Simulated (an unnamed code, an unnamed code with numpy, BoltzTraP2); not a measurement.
## CsNaI2 (invented, CuAu-ordered zincblende type): Seebeck coefficient, 300 K against p-type doping, fitted and tested on a withheld row

System: CsNaI2 (invented, CuAu-ordered zincblende type), 1 Na, 1 Cs and 2 I in the cell, space group P-4m2. Cell as run: a = 5.655, b = 5.655, c = 7.713 Å, angles 90.0, 90.0, 90.0°, 4 atoms. From the study “CsNaI2 (invented, CuAu-ordered zincblende type): band edges, effective masses and transport”.

Method: DFT PBE, scalar-relativistic, plane waves, PAW (unnamed code). Settings shared by all rows: cutoff 420 eV. Semilocal functionals usually give gaps that are too small, and light masses that are too light along with them. Spin–orbit coupling is left out, which can shift and split bands of the heavier elements. The structure was built on a prototype and is not known to exist; its stability against other structures was not tested.

Boltzmann transport in rigid bands with a constant relaxation time, without phonon drag. Mean of the diagonal.

Computed values, one withheld:

```
p-type doping (cm⁻³)  Seebeck coefficient, 300 K (μV/K)
            1.000e17                              871.0
            1.000e18                              672.7
            3.000e18                              578.1
            1.000e19                              474.8
            3.000e19                                  ?
            1.000e20                              281.5
            3.000e20                              197.3
            1.000e21                              122.9
```

Q: Choose a law, fit it, and give the withheld Seebeck coefficient, 300 K (p-type doping = 3.000e19 cm⁻³).

**Law.** For a non-degenerate semiconductor the Seebeck coefficient moves by (k/e) ln 10 = 198 μV/K for each decade of carriers, a straight line in log10 n. Only rows with |S| over 200 μV/K (a picked bound, near the onset of degeneracy) and past any maximum of |S| are used. In symbols, S = c0 + c1 log10 n, with Seebeck coefficient, 300 K in μV/K.

**Fit.** Least squares on 5 rows: the means are 18.4954 for log10 n and 575.62 for the value; the sums about the means are Sxx = 5.00042 and Sxy = -983.257. So c1 = Sxy/Sxx = -196.635 and c0 = 575.62 − c1 × 18.4954 = 4212.46.

| p-type doping (cm⁻³) | log10 n | computed | fit | computed − fit |
| --- | --- | --- | --- | --- |
| 1.000e17 | 17 | 871.0 | 869.66 | 1.34 |
| 1.000e18 | 18 | 672.7 | 673.03 | -0.33 |
| 3.000e18 | 18.477 | 578.1 | 579.24 | -1.14 |
| 1.000e19 | 19 | 474.8 | 476.40 | -1.60 |
| 1.000e20 | 20 | 281.5 | 279.76 | 1.74 |

The slope is -197 μV/K a decade, 99 % of the non-degenerate 198.

**Prediction.** At p-type doping = 3.000e19 cm⁻³, log10 n = 19.477, so the law predicts 382.60 μV/K. The computed value is 381.3 μV/K, 1.30 below the prediction (0.3 % of it). The row lies between fitted rows, so this is an interpolation. The miss is about equal to the rms residual of the fit, 1.32.

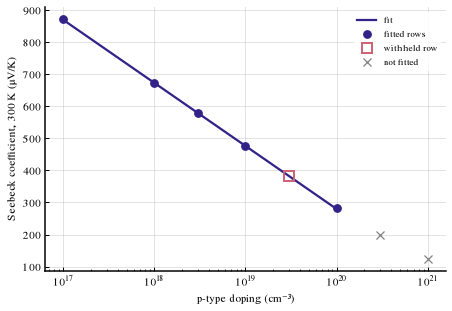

The rows, the fitted law and the withheld row.

Wall times in the study that this comes from, which may hold more runs than are used here (unnamed code, PBE, CsNaI2, 4 atoms, cutoff 420 eV), all on 2 threads of Arm Neoverse V2, shared host:

| run | k-mesh | dense mesh | runs | wall time |
| --- | --- | --- | --- | --- |
| SCF | 4×4×2 | – | 1 | 3 s |
| cell relaxation | 4×4×4 | – | 3 | 25 to 61 s each |
| SCF, dense-mesh levels and bands, from a saved state | 4×4×4 | 10×10×8 | 1 | 54 s |
| SCF and states at listed k-points, from a saved state | 4×4×4 | – | 1 | 66 s |

[Launcher and loader lines and one remark on files are left out of these logs.]

[Logs are printed without paths, hosts, clocks, repeated set-up lines and the standing remarks that a program may print on its own settings, such as how far it seeks lower states.]

[Hosts, paths, dates, database ids (printed as entryN), source tags and the programs' standing remarks are cut or masked in the printed files.]
